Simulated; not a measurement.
**The Sb2Se3 quintuple layer monolayer under a gate**

Aim: charge, voltage and capacitance of the Sb2Se3 quintuple layer monolayer in a field-effect set-up.

Method: plane-wave DFT, PBE-D3(BJ), built-in PAW, in the first sound run; inputs show where later runs differ.

## (1) Starting point

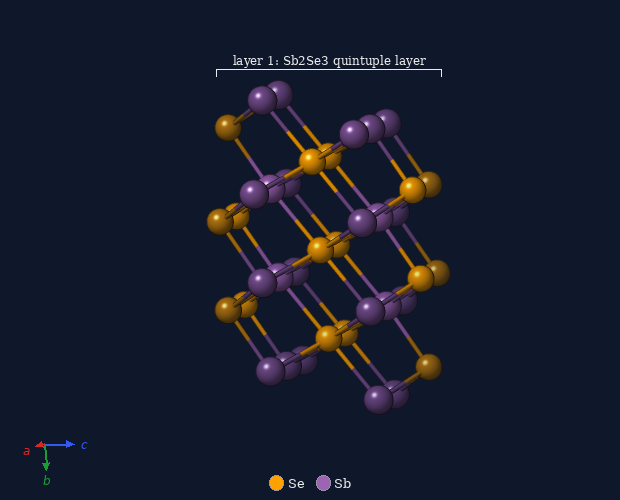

The cell as given, from the side, with the c axis across the page (selenium orange, antimony purple). 1×2×1 cells are drawn. Some periodic images of atoms are drawn too.

The cell holds 5 atoms: 3 Se and 2 Sb. Cell: a = 4.070 Å, b = 4.070 Å, c = 45.400 Å, α = 90.0°, β = 90.0°, γ = 120.0°. Vacuum lies along c.

Coordinates:

```cif
data_structure
_symmetry_space_group_name_H-M 'P 1'
_symmetry_Int_Tables_number 1
_cell_length_a 4.0700
_cell_length_b 4.0700
_cell_length_c 45.4000
_cell_angle_alpha 90.000
_cell_angle_beta 90.000
_cell_angle_gamma 120.000
_cell_volume 651.29
loop_
_atom_site_label
_atom_site_type_symbol
_atom_site_fract_x
_atom_site_fract_y
_atom_site_fract_z
_atom_site_occupancy
Se1 Se 0.33333 0.66667 0.42070 1
Sb2 Sb 0.66667 0.33333 0.45705 1
Se3 Se 0.00000 0.00000 0.50000 1
Sb4 Sb 0.33333 0.66667 0.54295 1
Se5 Se 0.66667 0.33333 0.57930 1
```

## (2) Relaxation

The starting cell is a guess, so the in-plane lattice and the atoms are relaxed first, with the slab cut off from its images along the normal.

Contents of input.yaml:

```yaml
crystal:
  lattice:
    - [4.07, 0.0, 0.0]
    - [-2.035, 3.5247233934, 0.0]
    - [0.0, 0.0, 45.4000000022]
  atoms:
    - { symbol: Se, position: [0.3333333333, 0.6666666667, 0.4207048458] }
    - { symbol: Sb, position: [0.6666666667, 0.3333333333, 0.4570484581] }
    - { symbol: Se, position: [0.0, 0.0, 0.5] }
    - { symbol: Sb, position: [0.3333333333, 0.6666666667, 0.5429515419] }
    - { symbol: Se, position: [0.6666666667, 0.3333333333, 0.5792951542] }
  periodic: [true, true, false]
kpoints:
  mp_grid: { grid: [12, 12, 1] }
hamiltonian:
  xc: pbe
  dispersion: d3bj
scf:
  occupations: { method: fermi_dirac, width: 0.05 }
  convergence: { dr2_threshold: 1.0e-09 }
relax:
  f_tol: 0.004
  max_steps: 90
  cell: {}
output:
  write_potential: true
  write_density: true
  volumetric_format: npy
```

The run is started by

```sh
dft run input.yaml --threads 4 --pin off --max-ram 16384MiB --backend cpu --events-out ev --progress --plain --runs-dir out
```

Numbers of over 12 decimals in the logs are rounded to 6 here.

The log of the run:

```text
Warning: relax.cell: scf.convergence.dr2_threshold = 1e-9 eV is looser than the 1.69010275792e-10 eV advised for a relaxation that steers and ends on the stress (1e-10 eV for each atom of the cell: 5, times the square of relax.cell.stress_2d_tol = 0.05 N/m over 17.2 Å (the atoms' height at the walk's start and 5 Å past either face), 2.907e-2 GPa, over a crystal's default 0.05). What an SCF threshold leaves in a stress goes as its square root, and in the free energy as the threshold itself, and one threshold admits the most on a small cell: [figures from the program's tests cut] Set scf.convergence.dr2_threshold to 1.69010275792e-10 eV or tighter. [rest of the remark cut]
Engine: dft, aarch64-unknown-linux-gnu
Pseudopotentials: kind: paw
Pseudopotential: Se, paw, valence charge 16, recommended cutoff 420 eV (normal), Se.paw
Pseudopotential: Sb, paw, valence charge 15, recommended cutoff 420 eV (normal), Sb.paw
Functional definition: PBE
  parameter kappa = 0.804
  parameter beta = 0.066725
  exchange = pbe_x(kappa = kappa, mu = beta*pi^2/3)
  correlation = pbe_c(beta = beta)
Crystal: 5 atoms, lattice volume = 651.291 Å³
Basis set: ecut = 420 eV, 12691 PW (Γ), exchange–correlation on 60×60×640 points (8 copies of the dense FFT grid, shifted against one another)
Bands: 47, of which v1, the nominal top of the filled ones, is band 39 counted from 1 (38 counted from 0)
Symmetry: 12 space group operations
Space group: P-3m1 (ITA 164), of the structure as read, at distance tolerance 8.7e-5 Å
k-points: 19 of 144
Non-local potential: Se, projectors of the file, l = 0: 2, l = 1: 2, l = 2: 3, l = 3: 1
Non-local potential: Sb, projectors of the file, l = 0: 2, l = 1: 2, l = 2: 2, l = 3: 2
PAW form: soft (Blöchl's): semilocal exchange-correlation on the pseudo side does not see the compensation charge
PAW one-centre angular grid: Se, 590 points (default); XC on 64 Gauss nodes
PAW one-centre angular grid: Sb, 590 points (default); XC on 64 Gauss nodes
Initial density: superposition of atomic densities (neutral atoms: chi_scale 0, normalization atom), corrected by the library's trained network
Initial wavefunctions: pseudopotential atomic-orbital guess
Functional: x = pbe(κ = 0.804, μ = 0.219515), c = pbe(β = 0.066725)
SCF iter   1: F=—  HF=-29378.967558 eV  |F-HF|=—  |Δ(HF+E_count)|=         —  Δρ=5.57e-4  dr2=3.85e-3  ethr=1.77e-3  ⟨swp⟩=17.6  Hψ=5273  notcnv=0  defer=7
preconditioner: auto → Resta (q_TF=auto, 1.915 Å⁻¹)  ε∞=1.8  [insulator: Δε(μ)=0.743 eV  Ē_g=8.746 eV  σ=0.050 eV  W_gap=1.00  n_scr=92 (ndim 8)  ℏωp=7.7 eV  f_vac=0.764  D(μ)=0.00/eV (n_scr^D=0)  ε∞_Penn≈1.8  vacuum switching on, ρ_ref=5.5e-3 e/Å³]
SCF iter   2: F=—  HF=-29378.965458 eV  |F-HF|=—  |Δ(HF+E_count)|=   2.10e-3  Δρ=4.53e-4  dr2=1.02e-2  ethr=4.93e-6  ⟨swp⟩=4.4  Hψ=2219  notcnv=0  defer=27
SCF iter   3: F=—  HF=-29378.964802 eV  |F-HF|=—  |Δ(HF+E_count)|=   6.56e-4  Δρ=2.79e-4  dr2=1.67e-3  ethr=4.93e-6  ⟨swp⟩=2.0  Hψ=1029  notcnv=0  defer=27
SCF iter   4: F=—  HF=-29378.964933 eV  |F-HF|=—  |Δ(HF+E_count)|=   1.32e-4  Δρ=9.90e-5  dr2=1.00e-4  ethr=2.14e-6  ⟨swp⟩=1.9  Hψ=958  notcnv=0  defer=27
SCF iter   5: F=—  HF=-29378.965024 eV  |F-HF|=—  |Δ(HF+E_count)|=   9.03e-5  Δρ=3.26e-5  dr2=9.50e-6  ethr=1.28e-7  ⟨swp⟩=3.2  Hψ=1380  notcnv=0  defer=27
SCF iter   6: F=—  HF=-29378.965029 eV  |F-HF|=—  |Δ(HF+E_count)|=   5.19e-6  Δρ=1.07e-5  dr2=1.70e-6  ethr=1.22e-8  ⟨swp⟩=3.4  Hψ=1570  notcnv=0  defer=27
SCF iter   7: F=—  HF=-29378.965068 eV  |F-HF|=—  |Δ(HF+E_count)|=   3.92e-5  Δρ=2.77e-6  dr2=1.20e-7  ethr=2.18e-9  ⟨swp⟩=2.6  Hψ=1482  notcnv=0  defer=27
SCF iter   8: F=—  HF=-29378.965068 eV  |F-HF|=—  |Δ(HF+E_count)|=   2.34e-7  Δρ=1.14e-6  dr2=1.06e-8  ethr=1.54e-10  ⟨swp⟩=3.1  Hψ=1569  notcnv=0  defer=27
SCF iter   9: F=-29378.965068 eV  HF=-29378.965068 eV  |F-HF|=3.34e-9  |Δ(HF+E_count)|=   4.33e-8  Δρ=3.86e-7  dr2=8.80e-10  ethr=1.28e-12  ⟨swp⟩=9.7  Hψ=6901  notcnv=0
SCF 1 converged in 9 iterations: F = -29378.965068 eV  dr2 = 8.80e-10
  greatest PAW one-centre occupation: 1.000 electrons in one spin orbital (limit 2), on the Se atom at site 4 (counted from 0), in its partial waves of l = 2
relax step   1: F+E_penalty+E_count = -29378.96506841 eV  Δ(F+E_penalty+E_count) = +0.000e0 eV  max|allowed force component| = 7.887e-1 eV/Å  Δτ_max = 0.0000 Å  P = -3.604 N/m  Ω = 651.291 Å³  fix = [c, alpha, beta]  reactions: c -0.000 N/m  (9 SCF iters, accepted)
Crystal: 5 atoms, lattice volume = 639.693 Å³
Basis set: ecut = 420 eV, 12547 PW (Γ), exchange–correlation on 60×60×640 points (8 copies of the dense FFT grid, shifted against one another)
Initial density: handed on by an earlier stage of this run
Initial wavefunctions: those handed on with the density
iter 1 solved again at ethr=9.35e-5 eV; its pass at ethr=3.10e-3 eV (dr2=7.29e-2 eV) is discarded
SCF iter   1: F=—  HF=-29379.099736 eV  |F-HF|=—  |Δ(HF+E_count)|=         —  Δρ=2.42e-3  dr2=7.48e-2  ethr=9.35e-5  ⟨swp⟩=3.3  Hψ=4725  notcnv=0
preconditioner: auto → Resta (q_TF=auto, 1.921 Å⁻¹)  ε∞=1.7  [insulator: Δε(μ)=0.485 eV  Ē_g=9.123 eV  σ=0.050 eV  W_gap=0.96  n_scr=80 (ndim 8)  ℏωp=7.8 eV  f_vac=0.773  D(μ)=0.02/eV (n_scr^D=0)  ε∞_Penn≈1.7  vacuum switching on, ρ_ref=6.0e-3 e/Å³]
SCF iter   2: F=—  HF=-29379.106108 eV  |F-HF|=—  |Δ(HF+E_count)|=   6.37e-3  Δρ=1.87e-3  dr2=1.46e-1  ethr=9.35e-5  ⟨swp⟩=4.4  Hψ=1521  notcnv=0
SCF iter   3: F=—  HF=-29379.091371 eV  |F-HF|=—  |Δ(HF+E_count)|=   1.47e-2  Δρ=1.11e-3  dr2=1.35e-2  ethr=9.35e-5  ⟨swp⟩=3.8  Hψ=1442  notcnv=0  defer=1
SCF iter   4: F=—  HF=-29379.090198 eV  |F-HF|=—  |Δ(HF+E_count)|=   1.17e-3  Δρ=3.17e-4  dr2=4.87e-4  ethr=1.74e-5  ⟨swp⟩=2.2  Hψ=1243  notcnv=0  defer=3
SCF iter   5: F=—  HF=-29379.090264 eV  |F-HF|=—  |Δ(HF+E_count)|=   6.52e-5  Δρ=8.04e-5  dr2=3.36e-5  ethr=6.24e-7  ⟨swp⟩=2.8  Hψ=1319  notcnv=0  defer=3
SCF iter   6: F=—  HF=-29379.090261 eV  |F-HF|=—  |Δ(HF+E_count)|=   2.68e-6  Δρ=1.35e-5  dr2=1.09e-6  ethr=4.31e-8  ⟨swp⟩=2.9  Hψ=1652  notcnv=0  defer=3
SCF iter   7: F=—  HF=-29379.090301 eV  |F-HF|=—  |Δ(HF+E_count)|=   4.00e-5  Δρ=4.13e-6  dr2=1.33e-7  ethr=1.40e-9  ⟨swp⟩=3.1  Hψ=1669  notcnv=0  defer=3
SCF iter   8: F=—  HF=-29379.090301 eV  |F-HF|=—  |Δ(HF+E_count)|=   1.66e-7  Δρ=1.56e-6  dr2=1.88e-8  ethr=1.71e-10  ⟨swp⟩=2.9  Hψ=1311  notcnv=0  defer=3
SCF iter   9: F=—  HF=-29379.090301 eV  |F-HF|=—  |Δ(HF+E_count)|=   3.49e-8  Δρ=4.00e-7  dr2=1.60e-9  ethr=2.40e-11  ⟨swp⟩=3.9  Hψ=1896  notcnv=0  defer=3
[...]
SCF iter   3: F=—  HF=-29379.119217 eV  |F-HF|=—  |Δ(HF+E_count)|=   1.31e-2  Δρ=3.45e-4  dr2=3.35e-3  ethr=5.25e-5  ⟨swp⟩=3.5  Hψ=1335  notcnv=0
SCF iter   4: F=—  HF=-29379.118685 eV  |F-HF|=—  |Δ(HF+E_count)|=   5.32e-4  Δρ=9.75e-5  dr2=7.52e-5  ethr=4.29e-6  ⟨swp⟩=2.6  Hψ=1242  notcnv=0  defer=1
SCF iter   5: F=—  HF=-29379.118671 eV  |F-HF|=—  |Δ(HF+E_count)|=   1.31e-5  Δρ=3.97e-5  dr2=7.24e-6  ethr=9.64e-8  ⟨swp⟩=3.1  Hψ=1456  notcnv=0  defer=1
SCF iter   6: F=—  HF=-29379.118717 eV  |F-HF|=—  |Δ(HF+E_count)|=   4.57e-5  Δρ=7.13e-6  dr2=3.26e-7  ethr=9.29e-9  ⟨swp⟩=2.8  Hψ=1499  notcnv=0  defer=1
SCF iter   7: F=—  HF=-29379.118717 eV  |F-HF|=—  |Δ(HF+E_count)|=   3.22e-7  Δρ=1.65e-6  dr2=2.49e-8  ethr=4.18e-10  ⟨swp⟩=3.1  Hψ=1856  notcnv=0  defer=1
SCF iter   8: F=—  HF=-29379.118717 eV  |F-HF|=—  |Δ(HF+E_count)|=   2.48e-8  Δρ=6.45e-7  dr2=2.22e-9  ethr=3.20e-11  ⟨swp⟩=3.0  Hψ=1854  notcnv=0  defer=1
SCF iter   9: F=-29379.118717 eV  HF=-29379.118717 eV  |F-HF|=2.18e-10  |Δ(HF+E_count)|=   4.02e-9  Δρ=1.83e-7  dr2=2.04e-10  ethr=1.28e-12  ⟨swp⟩=11.1  Hψ=5725  notcnv=0
SCF 3 converged in 9 iterations: F = -29379.118717 eV  dr2 = 2.04e-10
  greatest PAW one-centre occupation: 1.000 electrons in one spin orbital (limit 2), on the Se atom at site 2 (counted from 0), in its partial waves of l = 2
relax step   3: F+E_penalty+E_count = -29379.11871744 eV  Δ(F+E_penalty+E_count) = -2.842e-2 eV  max|allowed force component| = 9.813e-3 eV/Å  Δτ_max = 0.0310 Å  P = -0.346 N/m  Ω = 636.205 Å³  energy of the carried Pulay correction = +3.947e-4 eV  fix = [c, alpha, beta]  reactions: c -0.000 N/m  (9 SCF iters, accepted)
[...]
relax step   4: F+E_penalty+E_count = -29379.11991666 eV  Δ(F+E_penalty+E_count) = -1.199e-3 eV  max|allowed force component| = 8.952e-3 eV/Å  Δτ_max = 0.0096 Å  P = -0.069 N/m  Ω = 632.346 Å³  energy of the carried Pulay correction = +4.971e-4 eV  fix = [c, alpha, beta]  reactions: c -0.000 N/m  (7 SCF iters, accepted)
[...]
relax step   5: F+E_penalty+E_count = -29379.11999211 eV  Δ(F+E_penalty+E_count) = -7.546e-5 eV  max|allowed force component| = 3.623e-4 eV/Å  Δτ_max = 0.0029 Å  P = -0.001 N/m  Ω = 631.409 Å³  energy of the carried Pulay correction = +5.221e-4 eV  fix = [c, alpha, beta]  reactions: c -0.000 N/m  (7 SCF iters, accepted)
Basis set: ecut = 420 eV, 12439 PW (Γ), exchange–correlation on 54×54×640 points (8 copies of the dense FFT grid, shifted against one another)
Initial wavefunctions: pseudopotential atomic-orbital guess (no wavefunctions were taken with the density)
iter 1 solved again at ethr=6.07e-7 eV; its pass at ethr=3.10e-3 eV (dr2=4.73e-4 eV) is discarded
SCF iter   1: F=—  HF=-29379.119365 eV  |F-HF|=—  |Δ(HF+E_count)|=         —  Δρ=1.11e-5  dr2=1.21e-7  ethr=6.07e-7  ⟨swp⟩=5.1  Hψ=8421  notcnv=0
eigensolver tolerance schedule: the retry pair's looser diagonalisation over-reported the residual by 3903.78 of it (diagonalisation noise at 3.24 of the residual, at the tolerance the schedule requests for it); recorded, not acted on — ethr = c·dr2/N_el stays at c = 1.0e-1
SCF iter   2: F=—  HF=-29379.119422 eV  |F-HF|=—  |Δ(HF+E_count)|=   5.62e-5  Δρ=6.03e-6  dr2=8.10e-8  ethr=1.55e-10  ⟨swp⟩=5.0  Hψ=2816  notcnv=0
SCF iter   3: F=—  HF=-29379.119422 eV  |F-HF|=—  |Δ(HF+E_count)|=   7.07e-8  Δρ=2.67e-6  dr2=5.17e-8  ethr=1.04e-10  ⟨swp⟩=3.6  Hψ=1584  notcnv=0
SCF iter   4: F=—  HF=-29379.119422 eV  |F-HF|=—  |Δ(HF+E_count)|=   2.18e-8  Δρ=1.54e-6  dr2=7.84e-8  ethr=6.63e-11  ⟨swp⟩=2.1  Hψ=1041  notcnv=0
SCF iter   5: F=—  HF=-29379.119422 eV  |F-HF|=—  |Δ(HF+E_count)|=   6.62e-9  Δρ=6.88e-7  dr2=4.27e-9  ethr=6.63e-11  ⟨swp⟩=1.7  Hψ=992  notcnv=0
SCF iter   6: F=-29379.119422 eV  HF=-29379.119422 eV  |F-HF|=4.37e-10  |Δ(HF+E_count)|=   1.04e-9  Δρ=1.36e-7  dr2=8.84e-11  ethr=1.28e-12  ⟨swp⟩=11.9  Hψ=6533  notcnv=0
SCF 6 converged in 6 iterations: F = -29379.119422 eV  dr2 = 8.84e-11
relax step   6: F+E_penalty+E_count = -29379.11942171 eV  Δ(F+E_penalty+E_count) = +5.704e-4 eV  max|allowed force component| = 2.740e-4 eV/Å  Δτ_max = 0.0000 Å  P = +0.002 N/m  Ω = 631.409 Å³  fix = [c, alpha, beta]  reactions: c +0.000 N/m  stress off target by 2.27e-3 N/m on what of the cell is left free  SCF on the basis re-selected at this cell (its energy is not comparable with the rows above)  (6 SCF iters)
basis re-selected at this cell: Δ(F+E_penalty+E_count) = +5.704e-4 eV, ΔP = +0.003 N/m vs the last step (what re-selecting the basis moved, of the pressure what is left beyond the Pulay correction that the steps carried, after the strain that the cell walked since its last selection, with what the two solves' SCF thresholds leave and, on support functions, any second-order correction that the steps lacked; it is no measure of the basis error at this ecutwfc). The dense FFT grid was sized anew with the basis: this SCF ran on 27×27×320 points, the steps before it on 30×30×320, so part of this shift can come from that change (see relax.cell in the input reference). [rest of the remark cut]
SCF converged after 6 iterations
Free energy (F): -29379.119422 eV
Harris-Foulkes:  -29379.119422 eV  (|F-HF|=4.37e-10)
Internal energy: -29379.119309 eV  (E = F + TS)
E sigma→0 (E₀):  -29379.119365 eV
Entropy (-TS):   -0.000113 eV (-0.023 meV/atom)
Fermi energy:    -5.033983 eV
--- Per-component energies (eV) ---
  E_band       = -2582.307993
  E_kinetic    = 766.685690
  E_local      = -343928.597487  (includes V_loc(G=0)·N_el)
  E_nonlocal   = -1064.597833
  E_hartree    = 171228.096907
  E_xc         = -589.271096
  E_vxc        = -486.324096  (∫ρ·V_xc dr)
  E_paw        = -14881.002531  (= ΣΔE_a)
  E_vpaw       = -325.664733  (= ΣTr[D̂ρ^β])
  E_aug_tail   = -0.001777  (compensation charges beyond the density's cutoff)
  E_ewald      = 159091.212563
  E_disp       = -1.643745  (pairwise vdW)
  E_smearing   = -0.000113  (= −TS)
  E_closure    = -0.000000  (closes the sum)
  Σ components = -29379.119422   (vs F -29379.119422, Δ=0.00e0)
--- Forces (eV/Å), atoms counted from 1 ---
  atom   1  Se    -0.00000000     0.00000000     0.00027396
  atom   2  Sb     0.00000000    -0.00000000    -0.00010263
  atom   3  Se     0.00000000    -0.00000000     0.00000000
  atom   4  Sb    -0.00000000     0.00000000     0.00010263
  atom   5  Se     0.00000000    -0.00000000    -0.00027396
  max |Σ_I F_I| component: 2.31e-18 eV/Å
--- 2D stress c σ (N/m, compression-positive) ---
        0.002271       0.000000       0.000000
        0.000000       0.002271       0.000000
        0.000000       0.000000       0.000000
  P = ½ c Tr σ = 0.0023 N/m
--- Band table (eV; the first three rows and the last of 19) ---
  k-point 0: bands = [... 35 lower, -6.5916, -6.5916, -6.4744, -5.7062, -4.8092, -3.8400, -3.8400, -2.9468, ... 4 higher]
  k-point 1: bands = [... 35 lower, -7.0391, -6.5301, -6.0334, -5.4384, -4.4173, -3.9625, -3.7210, -2.9530, ... 4 higher]
  k-point 2: bands = [... 35 lower, -7.2995, -6.5080, -5.9363, -5.5450, -4.1030, -3.4663, -3.3535, -2.8610, ... 4 higher]
  k-point 18: bands = [... 35 lower, -8.3296, -7.4047, -6.0370, -6.0370, -3.6416, -2.7085, -2.7085, -1.4552, ... 4 higher]
  the weakly bound empty levels are not read free of the cell's end (no_gap_told)
--- Relaxed structure (5 steps of the walk, 5 accepted, 1 SCFs on fresh bases) ---
  F+E_penalty+E_count = -29379.11942171 eV   max|allowed force component| = 2.740e-4 eV/Å   (the final SCF, on the basis selected at the relaxed cell)
  cell:  # Å, volume = 631.4086 Å³
    - [4.007394, 0, 0]
    - [-2.003697, 3.470505, 0]
    - [0, 0, 45.4000000022]
  atoms:
    - { symbol: Se, position: [0.333333, 0.666667, 0.424097] }
    - { symbol: Sb, position: [0.666667, 0.333333, 0.458563] }
    - { symbol: Se, position: [0, 0, 0.500000] }
    - { symbol: Sb, position: [0.333333, 0.666667, 0.541437] }
    - { symbol: Se, position: [0.666667, 0.333333, 0.575903] }
```

The job ended after 48 s (4 threads of Arm Neoverse V1, shared host; peak memory 1.4 GiB; 3.1 min of CPU time).

Relaxation path:

```
step  energy less that of the first step (eV)  largest force component (eV/Å)  volume (Å³)
   1                                   0.0000                          0.7887       651.29
   2                                  -0.1252                          0.5254       639.69
   3                                  -0.1536                          0.0098       636.20
   4                                  -0.1548                          0.0090       632.35
   5                                  -0.1549                          0.0004       631.41
  6*                                  -0.1544                          0.0003       631.41
```

Relaxation steps marked * repeat the geometry before them on a plane-wave basis chosen anew for their cell, so energy and pressure can jump there.

The run keeps the 12 symmetry operations that it works with, so distortions that break them were not tested.

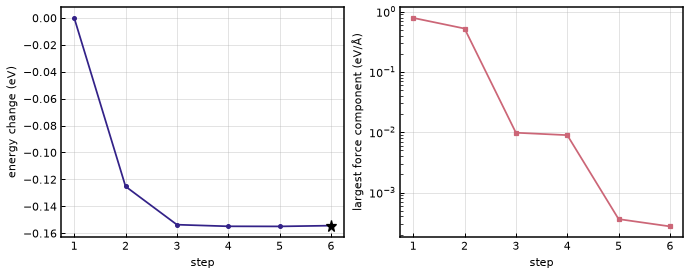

Energy and largest force along the relaxation. Stars mark steps on a basis chosen anew.

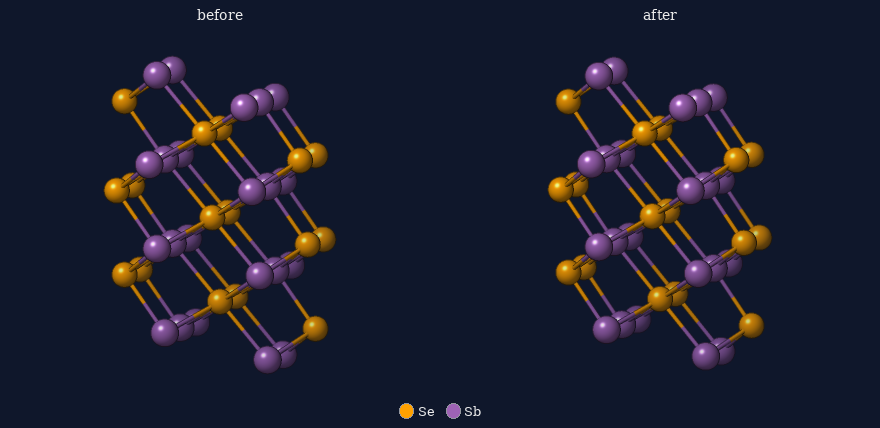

Before and after, at one scale.

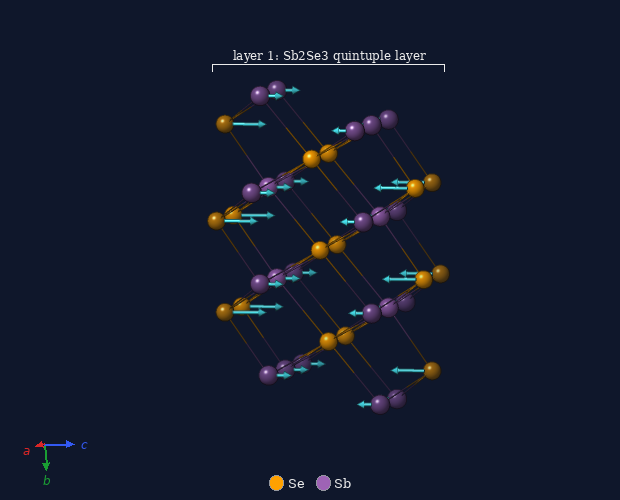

Displacements in the relaxation, exaggerated, measured against the changing cell; the longest in the cell stands for 0.15 Å. 1×2×1 cells are drawn. Some periodic images of atoms are drawn too.

```
cell as run  before  after  change
      a (Å)   4.070  4.007  -1.5 %
      b (Å)   4.070  4.007  -1.5 %
```

The atoms that moved most (Å, along periodic axes as changes of fractional coordinates times the final cell, across vacuum about the mean position):

```
atom     dx     dy      dz  length
 Se1  0.000  0.000   0.154   0.154
 Se5  0.000  0.000  -0.154   0.154
 Sb2  0.000  0.000   0.069   0.069
 Sb4  0.000  0.000  -0.069   0.069
```

The relaxed structure:

```xyz
5
Lattice="4.0074 0.0000 0.0000 -2.0037 3.4705 0.0000 0.0000 0.0000 45.4000" Properties=species:S:1:pos:R:3
Se    0.0000    2.3137   19.2540
Sb    2.0037    1.1568   20.8187
Se    0.0000    0.0000   22.7000
Sb    0.0000    2.3137   24.5813
Se    2.0037    1.1568   26.1460
```

Numbers from this step:

```
energy at zero smearing : -29379.1194 eV
```

The lattice constant a goes from 4.070 to 4.007 Å.

(Continued in part 2 of 4.)

[Logs are printed without paths, hosts, clocks, repeated set-up lines and the standing remarks that a program may print on its own settings, such as how far it seeks lower states.]

[Hosts, paths, dates, database ids (printed as entryN), source tags and the programs' standing remarks are cut or masked in the printed files.]

[Maps of the electrostatic potential energy from the program leave out the sawtooth potential of an applied field or a dipole correction, so their vacuum need not be flat; planar profiles and work functions include it.]
